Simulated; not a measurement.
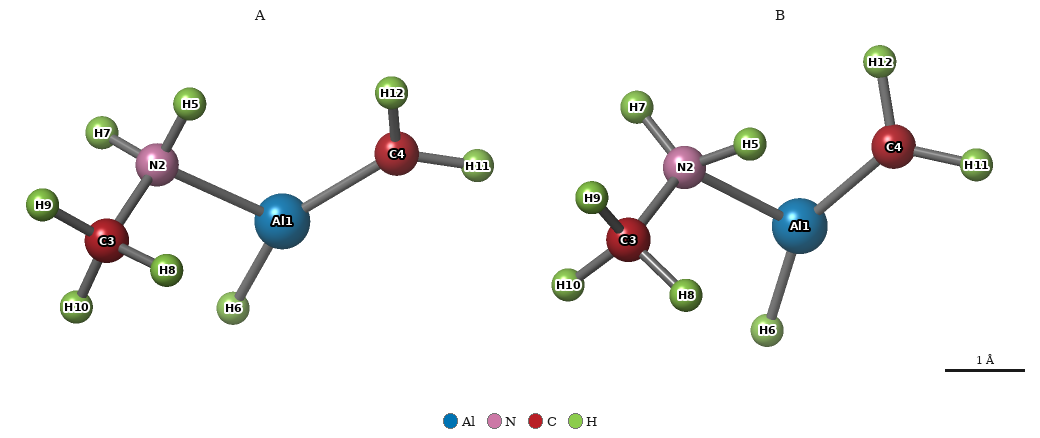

Two geometries of C₂H₈AlN (started from a transition state, displaced along its imaginary mode), drawn at one scale. One is the start of a relaxation, the other its converged end. The picture is a ball-and-stick view, seen from a free direction.

Method: RKS PBE0-D4/def2-TZVP. (force threshold 0.005 eV/Å; at most 200 steps)

**Which geometry has the lower energy?**

Structure A is the relaxed one. The atom that moves furthest after the best rigid fit is H12 (0.82 Å). Largest moves by element: H 0.82 Å, C 0.33 Å, Al 0.19 Å, N 0.10 Å. Some distances before and after: N2–H5 0.981 → 1.017 Å, Al1–C4 1.826 → 1.801 Å, N2–C3 1.467 → 1.474 Å. Among the angles between lasting bonds that change: Al1–N2–H5 76.3° → 102.3°, N2–Al1–C4 87.7° → 106.2°, Al1–N2–H7 122.0° → 111.7°. The energy falls by 0.528 eV in 20 geometry steps. The largest force component goes from 3.3 to 0.0025 eV/Å. The run took 97 s on 4 threads of Intel Xeon @ 2.50GHz (shared host).
